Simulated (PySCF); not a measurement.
```xyz
21

C    -0.6628   -1.9580   -0.8933
P    -0.5496   -0.2864   -0.1375
C    -1.7271   -0.4315    1.2540
Al   -0.9555    1.9527   -1.1357
C     1.0516   -0.3493    0.7141
C     1.7053    0.9862    0.9379
C     2.2473    0.0646   -0.0981
H    -0.5296   -2.7340   -0.1407
H     0.1059   -2.0542   -1.6579
H    -1.6394   -2.0643   -1.3631
H    -1.6745    0.4834    1.8421
H    -2.7349   -0.5276    0.8521
H    -1.4963   -1.2918    1.8815
H     0.3826    2.2100   -1.9160
H    -2.2500    1.5546   -1.9315
H    -1.1637    2.6916    0.2439
H     1.1798   -1.1232    1.4650
H     1.1633    1.8598    0.5919
H     2.2686    1.1392    1.8463
H     3.1886   -0.4310    0.0883
H     2.0817    0.3263   -1.1346
```

Geometry: GFN2-xTB.

Level of theory: PBE0/pcSseg-1, SCF density, gas phase, non-relativistic (PySCF 2.14.0).

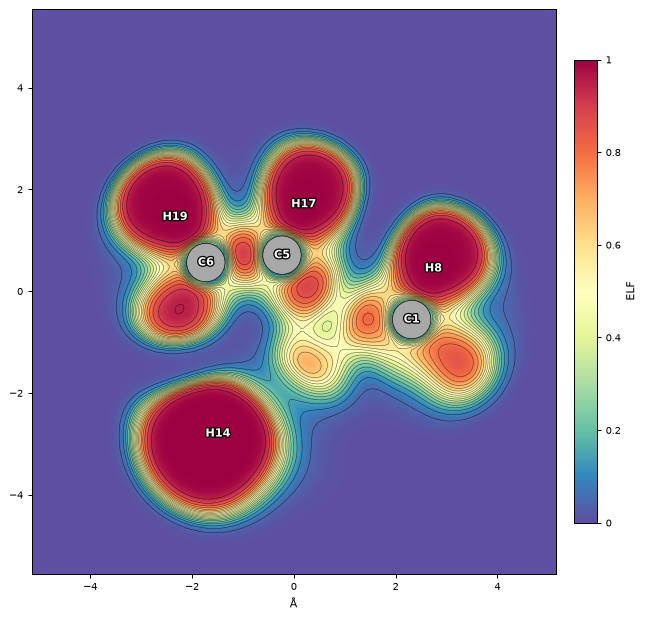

C5H14AlP (SMILES C[P+](C)([AlH3-])C1CC1). Electron localisation function on the plane of atoms C5, C6 and H19. Grey discs cover the atomic cores.

### Describe what can be read from this map.

- The plane passes through C and H nuclei.
- C–C (1.50 Å): the ELF peaks at about 0.85 between the atoms (a shared electron pair).
- C–H (1.08 Å): the ELF climbs to about 1 towards the hydrogen, as it does in any bond to H; an ordinary covalent bond to hydrogen.

Time and hardware: the PBE0/pcSseg-1 NMR shielding run behind this (21 atoms in its input) needed 47 s of wall time on one thread of Arm Neoverse V1, with a peak memory of 0.93 GiB. The host was shared with other jobs, which can slow a run.
